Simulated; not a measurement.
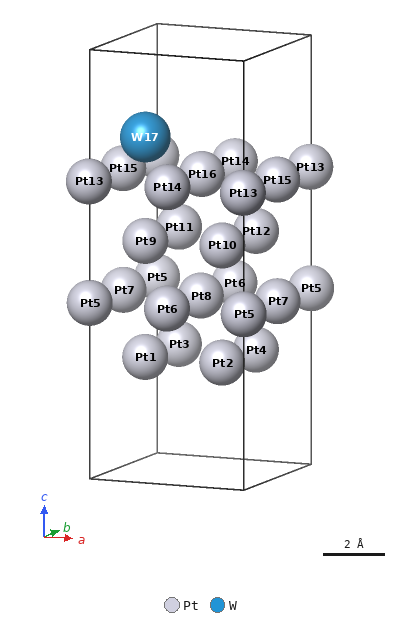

Figure 1. The input geometry (spheres-only view of the cell of the calculation, with the vacuum cut short, seen slightly off an axis; atoms are numbered from 1 in the order of the input).

**Molecular dynamics, with input and output: Pt₁₆W (part 1 of 5)**

- system: Pt₁₆W (slab, 17 atoms in the cell)
- method: DFT LDA, scalar-relativistic, plane waves, PAW, PAW set soft_1, no spin polarisation

The input holds or restrains some coordinates. It belongs to a series of runs on one base structure; here: dynamics from the start. Figures and captions count atoms from 1; the log counts them from 0 in places.

Input
```yaml
crystal:
  lattice:
    - [5.543717, 0.0, 0.0]
    - [0.0, 5.543717, 0.0]
    - [0.0, 0.0, 16.88]
  atoms:
    - { symbol: Pt, position: [0.25, 0.25, 0.0592417] }
    - { symbol: Pt, position: [0.75, 0.25, 0.0592417] }
    - { symbol: Pt, position: [0.25, 0.75, 0.0592417] }
    - { symbol: Pt, position: [0.75, 0.75, 0.0592417] }
    - { symbol: Pt, position: [-0.00023824, -0.00143076, 0.17370251] }
    - { symbol: Pt, position: [0.5014108, -0.00125308, 0.17370157] }
    - { symbol: Pt, position: [-0.00027696, 0.50043586, 0.17368942] }
    - { symbol: Pt, position: [0.50155606, 0.50036729, 0.1737044] }
    - { symbol: Pt, position: [0.25127396, 0.24898734, 0.289282] }
    - { symbol: Pt, position: [0.75123704, 0.24885111, 0.29155737] }
    - { symbol: Pt, position: [0.25151122, 0.74901142, 0.29156137] }
    - { symbol: Pt, position: [0.75132474, 0.74900092, 0.29458986] }
    - { symbol: Pt, position: [-0.00346449, -0.00633781, 0.41457398] }
    - { symbol: Pt, position: [0.50674703, -0.00637527, 0.41467638] }
    - { symbol: Pt, position: [-0.00349574, 0.50388347, 0.4145421] }
    - { symbol: Pt, position: [0.50671555, 0.50385225, 0.41459483] }
    - { symbol: W, position: [0.25155404, 0.24880407, 0.49521548] }
basis:
  ecutwfc: 420.0
kpoints:
  mp_grid: { grid: [2, 2, 1] }
hamiltonian:
  xc: lda
  pseudopotentials: { kind: paw, paw: { folder: soft_1 } }
scf:
  occupations: { method: fermi_dirac, width: 0.05 }
  lower_state_search: "off"
md:
  timestep: 4.5
  n_steps: 100
  ensemble: nvt_langevin
  temperature: 900.0
  initial_velocities: maxwell_boltzmann
  seed: 715409
  friction: 0.005
  constraints: [{ sites: [0, 1, 2, 3] }]
```

Hardware: 2 threads of Intel Xeon (Sapphire Rapids), 32 GiB of memory available, shared host.

Launched with:
```bash
dft run input.yaml --threads 2 --pin off --max-ram 5120MiB --backend cpu --events-out ev --progress --plain --runs-dir out
```

The program's output
```
Warning: md: disabling space-group detection — thermal motion breaks the input geometry's symmetry, so no spatial operation reduces the k-mesh or symmetrises the density; time reversal is kept, so that k and −k are solved as one point where they differ and the mesh holds both, and exact exchange and, on two spinor components, a DFT+U term hold to it where the run has them: on two components no moment then forms, and a state that bears one, which a typed moment (crystal.atoms[].spin; refused beside efield: under a hybrid functional) reaches, can lie lower, under hf by electronvolts; crystal.symmetry.detect: false (a key that needs symmetry detection or time reversal refuses this as the deck is read) with time_reversal: false beside it drops time reversal too
Warning: [file] the record states the generating functional pbe (its physics header spells it `PBE`), which answers neither for hamiltonian.xc's functional nor for the lda family's — results may be inconsistent (PPs are generated against a specific XC)
Warning: [file] the record states the generating functional pbe (its physics header spells it `PBE`), which answers neither for hamiltonian.xc's functional nor for the lda family's — results may be inconsistent (PPs are generated against a specific XC)
Engine: dft, x86_64-unknown-linux-gnu
Pseudopotentials: kind: paw
Pseudopotential: Pt, paw, valence charge 18, recommended cutoff 420 eV (normal), [file]
Pseudopotential: W, paw, valence charge 14, recommended cutoff 420 eV (normal), [file]
Functional definition: SPW92
  exchange = slater_x
  correlation = pw_c
Crystal: 17 atoms, lattice volume = 518.770 Å³
Basis set: ecut = 420 eV, 10117 PW (Γ)
Bands: 182, of which v1, the nominal top of the filled ones, is band 151 counted from 1 (150 counted from 0)
Symmetry: 1 space group operations
k-points: 4
Non-local potential: Pt, projectors of the file, l = 0: 3, l = 1: 2, l = 2: 2, l = 3: 1
Non-local potential: W, projectors of the file, l = 0: 3, l = 1: 2, l = 2: 2, l = 3: 1
PAW form: soft (Blöchl's): semilocal exchange-correlation on the pseudo side does not see the compensation charge
PAW frozen core: Pt, regenerated for the run's functional, and the local potential with it (the file was generated under x = pbe(κ = 0.804, μ = 0.2195149727645171), c = pbe(β = 0.06672455060314922))
PAW frozen core: W, regenerated for the run's functional, and the local potential with it (the file was generated under x = pbe(κ = 0.804, μ = 0.2195149727645171), c = pbe(β = 0.06672455060314922))
PAW one-centre angular grid: Pt, 590 points (default); XC on 64 Gauss nodes
PAW one-centre angular grid: W, 590 points (default); XC on 64 Gauss nodes
Initial density: superposition of atomic densities (neutral atoms: chi_scale 0, normalization atom)
Initial wavefunctions: pseudopotential atomic-orbital guess
Functional: x = slater, c = lda
SCF iter   1: F=—  HF=-206069.950402 eV  |F-HF|=—  |Δ(HF+E_count)|=         —  Δρ=6.92e-2  dr2=2.82e1  ethr=3.10e-3  ⟨swp⟩=7.2  Hψ=2780  notcnv=0  defer=30
preconditioner: auto → LDOS  [metal: Δε(μ)=0.023 eV  Ē_g=6.896 eV  σ=0.050 eV  W_gap=0.11  n_scr=120 (ndim 8)  ℏωp=21.0 eV  f_vac=0.424  D(μ)=39.15/eV (n_scr^D=446)  β→1.0]
SCF iter   2: F=—  HF=-206066.334766 eV  |F-HF|=—  |Δ(HF+E_count)|=    3.62e0  Δρ=4.89e-2  dr2=1.56e1  ethr=3.10e-3  ⟨swp⟩=3.0  Hψ=1851  notcnv=0  defer=63
SCF iter   3: F=—  HF=-206062.525532 eV  |F-HF|=—  |Δ(HF+E_count)|=    3.81e0  Δρ=1.10e-2  dr2=1.68e0  ethr=3.10e-3  ⟨swp⟩=3.0  Hψ=1677  notcnv=0  defer=62
SCF iter   4: F=—  HF=-206062.334524 eV  |F-HF|=—  |Δ(HF+E_count)|=   1.91e-1  Δρ=5.16e-3  dr2=5.61e-1  ethr=5.56e-4  ⟨swp⟩=2.5  Hψ=1195  notcnv=0  defer=62
SCF iter   5: F=—  HF=-206062.304105 eV  |F-HF|=—  |Δ(HF+E_count)|=   3.04e-2  Δρ=3.09e-3  dr2=2.69e-1  ethr=1.86e-4  ⟨swp⟩=2.0  Hψ=1058  notcnv=0  defer=62
SCF iter   6: F=—  HF=-206062.295125 eV  |F-HF|=—  |Δ(HF+E_count)|=   8.98e-3  Δρ=2.08e-3  dr2=7.12e-2  ethr=8.92e-5  ⟨swp⟩=1.2  Hψ=673  notcnv=0  defer=62
SCF iter   7: F=—  HF=-206062.290671 eV  |F-HF|=—  |Δ(HF+E_count)|=   4.45e-3  Δρ=9.96e-4  dr2=1.07e-2  ethr=2.36e-5  ⟨swp⟩=1.8  Hψ=753  notcnv=0  defer=62
SCF iter   8: F=—  HF=-206062.290747 eV  |F-HF|=—  |Δ(HF+E_count)|=   7.57e-5  Δρ=4.53e-4  dr2=3.92e-3  ethr=3.55e-6  ⟨swp⟩=2.0  Hψ=996  notcnv=0  defer=62
SCF iter   9: F=—  HF=-206062.290518 eV  |F-HF|=—  |Δ(HF+E_count)|=   2.29e-4  Δρ=2.66e-4  dr2=1.11e-3  ethr=1.30e-6  ⟨swp⟩=2.0  Hψ=871  notcnv=0  defer=62
SCF iter  10: F=—  HF=-206062.290485 eV  |F-HF|=—  |Δ(HF+E_count)|=   3.26e-5  Δρ=1.68e-4  dr2=4.83e-4  ethr=3.67e-7  ⟨swp⟩=2.0  Hψ=999  notcnv=0  defer=62
SCF iter  11: F=—  HF=-206062.290447 eV  |F-HF|=—  |Δ(HF+E_count)|=   3.78e-5  Δρ=1.01e-4  dr2=1.51e-4  ethr=1.60e-7  ⟨swp⟩=2.0  Hψ=995  notcnv=0  defer=62
SCF iter  12: F=—  HF=-206062.290454 eV  |F-HF|=—  |Δ(HF+E_count)|=   6.61e-6  Δρ=5.03e-5  dr2=5.23e-5  ethr=4.99e-8  ⟨swp⟩=2.0  Hψ=1005  notcnv=0  defer=62
SCF iter  13: F=—  HF=-206062.290403 eV  |F-HF|=—  |Δ(HF+E_count)|=   5.14e-5  Δρ=3.06e-5  dr2=1.50e-5  ethr=1.73e-8  ⟨swp⟩=2.0  Hψ=808  notcnv=0  defer=62
SCF iter  14: F=—  HF=-206062.289840 eV  |F-HF|=—  |Δ(HF+E_count)|=   5.62e-4  Δρ=1.83e-5  dr2=4.62e-6  ethr=4.98e-9  ⟨swp⟩=1.8  Hψ=744  notcnv=0  defer=62
SCF iter  15: F=—  HF=-206062.289840 eV  |F-HF|=—  |Δ(HF+E_count)|=   1.02e-7  Δρ=8.96e-6  dr2=1.63e-6  ethr=1.53e-9  ⟨swp⟩=2.0  Hψ=910  notcnv=0  defer=62
SCF iter  16: F=—  HF=-206062.289840 eV  |F-HF|=—  |Δ(HF+E_count)|=   4.69e-8  Δρ=5.18e-6  dr2=4.85e-7  ethr=5.40e-10  ⟨swp⟩=1.5  Hψ=774  notcnv=0  defer=62
SCF iter  17: F=—  HF=-206062.289840 eV  |F-HF|=—  |Δ(HF+E_count)|=   2.73e-8  Δρ=2.39e-6  dr2=9.57e-8  ethr=1.60e-10  ⟨swp⟩=2.0  Hψ=795  notcnv=0  defer=62
SCF iter  18: F=—  HF=-206062.289840 eV  |F-HF|=—  |Δ(HF+E_count)|=  8.44e-10  Δρ=1.42e-6  dr2=3.66e-8  ethr=3.17e-11  ⟨swp⟩=2.0  Hψ=998  notcnv=0  defer=62
SCF iter  19: F=—  HF=-206062.289840 eV  |F-HF|=—  |Δ(HF+E_count)|=   2.10e-9  Δρ=9.72e-7  dr2=1.75e-8  ethr=5.63e-12  ⟨swp⟩=4.2  Hψ=2185  notcnv=0
SCF iter  20: F=-206062.289840 eV  HF=-206062.289840 eV  |F-HF|=2.71e-9  |Δ(HF+E_count)|=  3.20e-10  Δρ=4.35e-7  dr2=3.11e-9  ethr=5.63e-12  ⟨swp⟩=4.0  Hψ=2001  notcnv=0
SCF 1 converged in 20 iterations: F = -206062.289840 eV  dr2 = 3.11e-9
  greatest PAW one-centre occupation: 1.000 electrons in one spin orbital (limit 2), on the Pt atom at site 12 (counted from 0), in its partial waves of l = 0
md step     0: t =     0.00 fs  T =   900.0 K  F+E_penalty+E_count = -206062.28984022 eV  E_kin = 1.512342 eV  (20 SCF iters)
Initial density: handed on by an earlier stage of this run
Initial wavefunctions: those handed on with the density
iter 1 solved again at ethr=7.30e-6 eV; its pass at ethr=3.10e-3 eV (dr2=2.21e-2 eV) is discarded
SCF iter   1: F=—  HF=-206062.273073 eV  |F-HF|=—  |Δ(HF+E_count)|=         —  Δρ=1.92e-3  dr2=1.58e-2  ethr=7.30e-6  ⟨swp⟩=3.2  Hψ=4032  notcnv=0
preconditioner: auto → LDOS  [metal: Δε(μ)=0.030 eV  Ē_g=6.882 eV  σ=0.050 eV  W_gap=0.15  n_scr=120 (ndim 8)  ℏωp=21.0 eV  f_vac=0.424  D(μ)=33.52/eV (n_scr^D=342)  β→1.0]
SCF iter   2: F=—  HF=-206062.271864 eV  |F-HF|=—  |Δ(HF+E_count)|=   1.21e-3  Δρ=7.47e-4  dr2=3.88e-3  ethr=5.22e-6  ⟨swp⟩=2.0  Hψ=1167  notcnv=0
SCF iter   3: F=—  HF=-206062.271079 eV  |F-HF|=—  |Δ(HF+E_count)|=   7.85e-4  Δρ=3.52e-4  dr2=1.68e-3  ethr=1.28e-6  ⟨swp⟩=2.5  Hψ=1430  notcnv=0
SCF iter   4: F=—  HF=-206062.270835 eV  |F-HF|=—  |Δ(HF+E_count)|=   2.44e-4  Δρ=1.79e-4  dr2=4.77e-4  ethr=5.58e-7  ⟨swp⟩=2.0  Hψ=1051  notcnv=0
SCF iter   5: F=—  HF=-206062.270803 eV  |F-HF|=—  |Δ(HF+E_count)|=   3.19e-5  Δρ=1.06e-4  dr2=2.27e-4  ethr=1.58e-7  ⟨swp⟩=2.5  Hψ=929  notcnv=0
SCF iter   6: F=—  HF=-206062.270749 eV  |F-HF|=—  |Δ(HF+E_count)|=   5.46e-5  Δρ=5.46e-5  dr2=7.06e-5  ethr=7.50e-8  ⟨swp⟩=1.2  Hψ=815  notcnv=0
[...]
  greatest PAW one-centre occupation: 1.000 electrons in one spin orbital (limit 2), on the Pt atom at site 15 (counted from 0), in its partial waves of l = 0
md step     1: t =     4.50 fs  T =   936.9 K  F+E_penalty+E_count = -206062.27016949 eV  E_kin = 1.574358 eV  (12 SCF iters)
[... from here on the SCF iterations and repeated set-up lines of each step are left out, up to the last step ...]
md step     2: t =     9.00 fs  T =   911.1 K  F+E_penalty+E_count = -206062.21112166 eV  E_kin = 1.530918 eV  (12 SCF iters)
md step     3: t =    13.50 fs  T =   842.2 K  F+E_penalty+E_count = -206062.11641355 eV  E_kin = 1.415197 eV  (12 SCF iters)
md step     4: t =    18.00 fs  T =   806.0 K  F+E_penalty+E_count = -206061.99150586 eV  E_kin = 1.354445 eV  (12 SCF iters)
md step     5: t =    22.50 fs  T =   703.3 K  F+E_penalty+E_count = -206061.84903121 eV  E_kin = 1.181756 eV  (9 SCF iters)
md step     6: t =    27.00 fs  T =   633.2 K  F+E_penalty+E_count = -206061.69865664 eV  E_kin = 1.064016 eV  (9 SCF iters)
md step     7: t =    31.50 fs  T =   572.6 K  F+E_penalty+E_count = -206061.54352354 eV  E_kin = 0.962207 eV  (9 SCF iters)
md step     8: t =    36.00 fs  T =   520.3 K  F+E_penalty+E_count = -206061.38565280 eV  E_kin = 0.874334 eV  (9 SCF iters)
md step     9: t =    40.50 fs  T =   498.2 K  F+E_penalty+E_count = -206061.23940012 eV  E_kin = 0.837149 eV  (8 SCF iters)
md step    10: t =    45.00 fs  T =   486.9 K  F+E_penalty+E_count = -206061.11561015 eV  E_kin = 0.818100 eV  (12 SCF iters)
md step    11: t =    49.50 fs  T =   438.0 K  F+E_penalty+E_count = -206061.01740258 eV  E_kin = 0.735995 eV  (8 SCF iters)
md step    12: t =    54.00 fs  T =   447.5 K  F+E_penalty+E_count = -206060.95225286 eV  E_kin = 0.751981 eV  (8 SCF iters)
md step    13: t =    58.50 fs  T =   432.6 K  F+E_penalty+E_count = -206060.91247420 eV  E_kin = 0.726850 eV  (8 SCF iters)
md step    14: t =    63.00 fs  T =   532.6 K  F+E_penalty+E_count = -206060.88586734 eV  E_kin = 0.895008 eV  (9 SCF iters)
md step    15: t =    67.50 fs  T =   527.5 K  F+E_penalty+E_count = -206060.86666781 eV  E_kin = 0.886366 eV  (8 SCF iters)
md step    16: t =    72.00 fs  T =   565.1 K  F+E_penalty+E_count = -206060.86080975 eV  E_kin = 0.949629 eV  (9 SCF iters)
md step    17: t =    76.50 fs  T =   582.6 K  F+E_penalty+E_count = -206060.86634233 eV  E_kin = 0.978999 eV  (8 SCF iters)
md step    18: t =    81.00 fs  T =   572.1 K  F+E_penalty+E_count = -206060.88269682 eV  E_kin = 0.961411 eV  (9 SCF iters)
md step    19: t =    85.50 fs  T =   668.5 K  F+E_penalty+E_count = -206060.90597045 eV  E_kin = 1.123273 eV  (9 SCF iters)
md step    20: t =    90.00 fs  T =   547.3 K  F+E_penalty+E_count = -206060.91823076 eV  E_kin = 0.919637 eV  (11 SCF iters)
md step    21: t =    94.50 fs  T =   504.1 K  F+E_penalty+E_count = -206060.91646056 eV  E_kin = 0.847041 eV  (8 SCF iters)
md step    22: t =    99.00 fs  T =   551.9 K  F+E_penalty+E_count = -206060.90635456 eV  E_kin = 0.927456 eV  (10 SCF iters)
md step    23: t =   103.50 fs  T =   497.3 K  F+E_penalty+E_count = -206060.89013170 eV  E_kin = 0.835700 eV  (9 SCF iters)
md step    24: t =   108.00 fs  T =   638.8 K  F+E_penalty+E_count = -206060.87658633 eV  E_kin = 1.073506 eV  (9 SCF iters)
md step    25: t =   112.50 fs  T =   711.5 K  F+E_penalty+E_count = -206060.86374963 eV  E_kin = 1.195577 eV  (9 SCF iters)
md step    26: t =   117.00 fs  T =   600.3 K  F+E_penalty+E_count = -206060.84471234 eV  E_kin = 1.008811 eV  (9 SCF iters)
md step    27: t =   121.50 fs  T =   549.8 K  F+E_penalty+E_count = -206060.83126038 eV  E_kin = 0.923892 eV  (9 SCF iters)
md step    28: t =   126.00 fs  T =   553.1 K  F+E_penalty+E_count = -206060.82162921 eV  E_kin = 0.929432 eV  (9 SCF iters)
md step    29: t =   130.50 fs  T =   678.3 K  F+E_penalty+E_count = -206060.81345489 eV  E_kin = 1.139740 eV  (9 SCF iters)
md step    30: t =   135.00 fs  T =   654.5 K  F+E_penalty+E_count = -206060.80761074 eV  E_kin = 1.099812 eV  (12 SCF iters)
md step    31: t =   139.50 fs  T =   595.7 K  F+E_penalty+E_count = -206060.81074555 eV  E_kin = 1.001004 eV  (9 SCF iters)
md step    32: t =   144.00 fs  T =   565.4 K  F+E_penalty+E_count = -206060.82686331 eV  E_kin = 0.950144 eV  (9 SCF iters)
md step    33: t =   148.50 fs  T =   626.2 K  F+E_penalty+E_count = -206060.86893702 eV  E_kin = 1.052180 eV  (8 SCF iters)
md step    34: t =   153.00 fs  T =   678.7 K  F+E_penalty+E_count = -206060.92959311 eV  E_kin = 1.140392 eV  (10 SCF iters)
md step    35: t =   157.50 fs  T =   694.4 K  F+E_penalty+E_count = -206060.98762898 eV  E_kin = 1.166901 eV  (10 SCF iters)
md step    36: t =   162.00 fs  T =   742.3 K  F+E_penalty+E_count = -206061.04513486 eV  E_kin = 1.247278 eV  (9 SCF iters)
md step    37: t =   166.50 fs  T =   718.4 K  F+E_penalty+E_count = -206061.10371056 eV  E_kin = 1.207263 eV  (9 SCF iters)
md step    38: t =   171.00 fs  T =   793.4 K  F+E_penalty+E_count = -206061.16767647 eV  E_kin = 1.333212 eV  (9 SCF iters)
md step    39: t =   175.50 fs  T =   810.0 K  F+E_penalty+E_count = -206061.23365775 eV  E_kin = 1.361062 eV  (9 SCF iters)
md step    40: t =   180.00 fs  T =   793.0 K  F+E_penalty+E_count = -206061.29330063 eV  E_kin = 1.332609 eV  (12 SCF iters)
md step    41: t =   184.50 fs  T =   881.2 K  F+E_penalty+E_count = -206061.34549051 eV  E_kin = 1.480727 eV  (9 SCF iters)
md step    42: t =   189.00 fs  T =   806.6 K  F+E_penalty+E_count = -206061.37772270 eV  E_kin = 1.355347 eV  (8 SCF iters)
md step    43: t =   193.50 fs  T =   821.4 K  F+E_penalty+E_count = -206061.39172591 eV  E_kin = 1.380311 eV  (10 SCF iters)
md step    44: t =   198.00 fs  T =   824.6 K  F+E_penalty+E_count = -206061.39386008 eV  E_kin = 1.385677 eV  (9 SCF iters)
md step    45: t =   202.50 fs  T =   791.0 K  F+E_penalty+E_count = -206061.37508914 eV  E_kin = 1.329207 eV  (9 SCF iters)
md step    46: t =   207.00 fs  T =   743.1 K  F+E_penalty+E_count = -206061.33806832 eV  E_kin = 1.248731 eV  (9 SCF iters)
md step    47: t =   211.50 fs  T =   675.4 K  F+E_penalty+E_count = -206061.29462436 eV  E_kin = 1.134907 eV  (10 SCF iters)
md step    48: t =   216.00 fs  T =   594.3 K  F+E_penalty+E_count = -206061.24596331 eV  E_kin = 0.998645 eV  (8 SCF iters)
md step    49: t =   220.50 fs  T =   639.7 K  F+E_penalty+E_count = -206061.19195140 eV  E_kin = 1.074926 eV  (9 SCF iters)
md step    50: t =   225.00 fs  T =   671.4 K  F+E_penalty+E_count = -206061.13335286 eV  E_kin = 1.128143 eV  (11 SCF iters)
md step    51: t =   229.50 fs  T =   605.0 K  F+E_penalty+E_count = -206061.07578516 eV  E_kin = 1.016678 eV  (9 SCF iters)
md step    52: t =   234.00 fs  T =   555.1 K  F+E_penalty+E_count = -206061.02134565 eV  E_kin = 0.932820 eV  (8 SCF iters)
md step    53: t =   238.50 fs  T =   546.1 K  F+E_penalty+E_count = -206060.97868092 eV  E_kin = 0.917698 eV  (9 SCF iters)
md step    54: t =   243.00 fs  T =   576.4 K  F+E_penalty+E_count = -206060.95802341 eV  E_kin = 0.968631 eV  (10 SCF iters)
md step    55: t =   247.50 fs  T =   625.1 K  F+E_penalty+E_count = -206060.95510672 eV  E_kin = 1.050448 eV  (9 SCF iters)
md step    56: t =   252.00 fs  T =   668.7 K  F+E_penalty+E_count = -206060.96740597 eV  E_kin = 1.123625 eV  (9 SCF iters)
```

Timing: the LDA dynamics run behind this (17 atoms in its input) took 17 min on 2 threads of Intel Xeon Platinum 8488C (Sapphire Rapids). The machine was shared, and the program was a development build.
